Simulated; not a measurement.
# CH5AlSe2 (SMILES C[Se][AlH][SeH]): what the fields show

| atom | x (Å) | y (Å) | z (Å) |
| --- | --- | --- | --- |
| C | -0.8960 | -0.9598 | -2.1748 |
| Al | 1.5631 | -0.3313 | -0.1768 |
| Se | 0.8263 | -1.8175 | -1.7721 |
| Se | 3.6301 | -0.7307 | 0.7914 |
| H | -1.0454 | -0.0551 | -1.5715 |
| H | -1.6965 | -1.6786 | -1.9605 |
| H | 3.4986 | 0.4702 | 1.6326 |
| H | -0.9081 | -0.6956 | -3.2394 |
| H | 0.6711 | 0.9140 | 0.2290 |

Geometry: PBE0-D3(BJ)/def2-SVP.

Theory: isolated molecule in a Gaussian basis; Kohn-Sham density functional theory, functional PBE0.

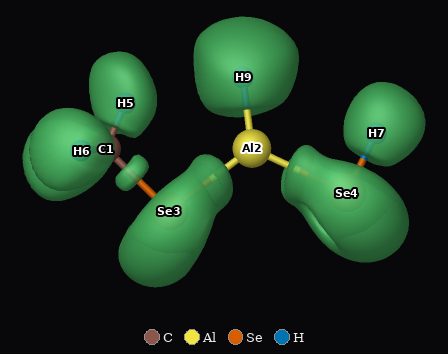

Figure 1. Isosurface of the ELF at 0.75 (green), seen across its widest extent. Core shells and regions of very low density are left out.

Where are the electrons localised?

The ELF exceeds this value in one region between bonded C–Se atoms (shared pairs), five regions around hydrogen nuclei and two regions on Se in which the atom's valence shell and bonds are merged.


C–Se (1.97 Å): the ELF peaks at about 0.90 between the atoms: localised, covalent bonding. Al–Se (2.30 Å): the ELF peaks at about 0.85 between the atoms (a polar covalent bond).

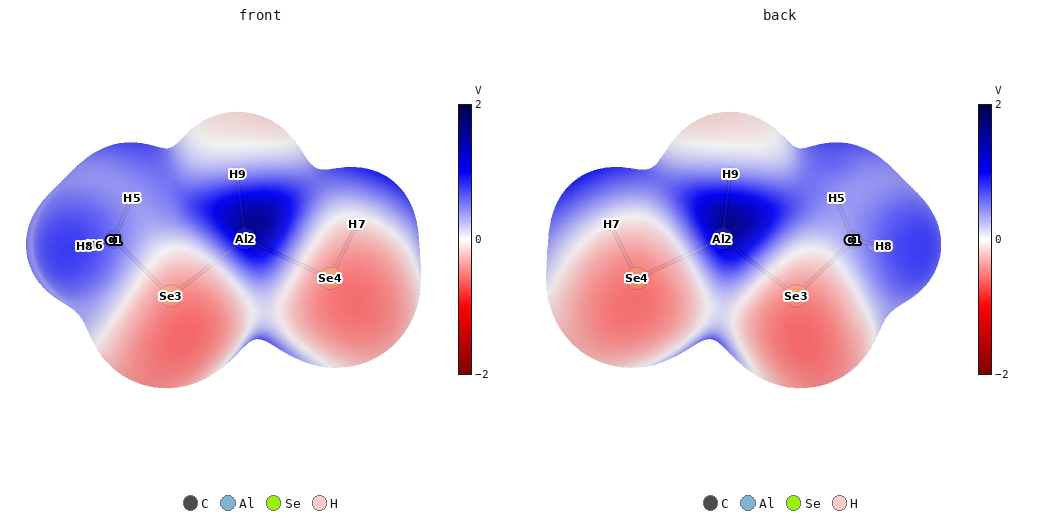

Figure 2. The molecular electrostatic potential painted on the density surface at 0.001 e/bohr³, seen from the front and from behind; the colour scale runs from red (negative) to blue (positive).

Which sites attract a positive test charge, and which a negative one?

A positive charge is drawn to the negative regions and a negative charge to the positive ones. The most negative region (about −0.6 V) lies over Se3 and Se4, the most positive (about +1.5 V) over Al2.

What dipole moment does the calculation give?

Its dipole moment is 2.03 D.

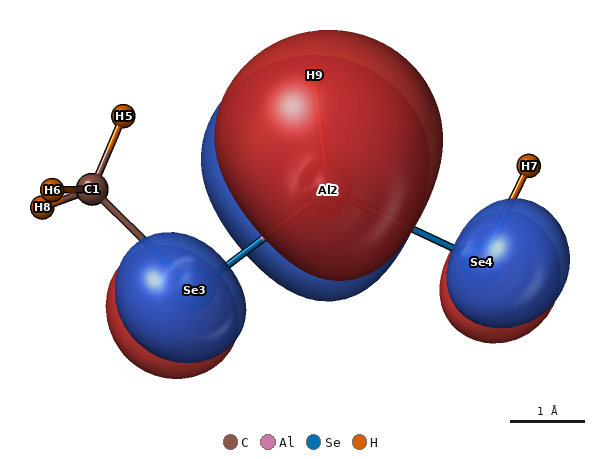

Figure 3. One frontier orbital at ±0.08 Å⁻³ᐟ² (red and blue are the two phases), seen across its widest extent.

Which orbital is it: HOMO or LUMO?

The LUMO, at −1.14 eV. By Hirshfeld shares it lies mainly on Al2 (about 65 %), Se3 (about 15 %), Se4 (about 15 %) and H9 (about 5 %).

The run behind this (9 atoms in its input) took 10 s of wall time on 2 threads of Intel Xeon Platinum 8488C (Sapphire Rapids). Launch command: `dft run input.yaml --threads 2 --pin off --max-ram 4350MiB --events-out events.jsonl --progress --plain --runs-dir runs`. The host was shared, and the program was a development build.
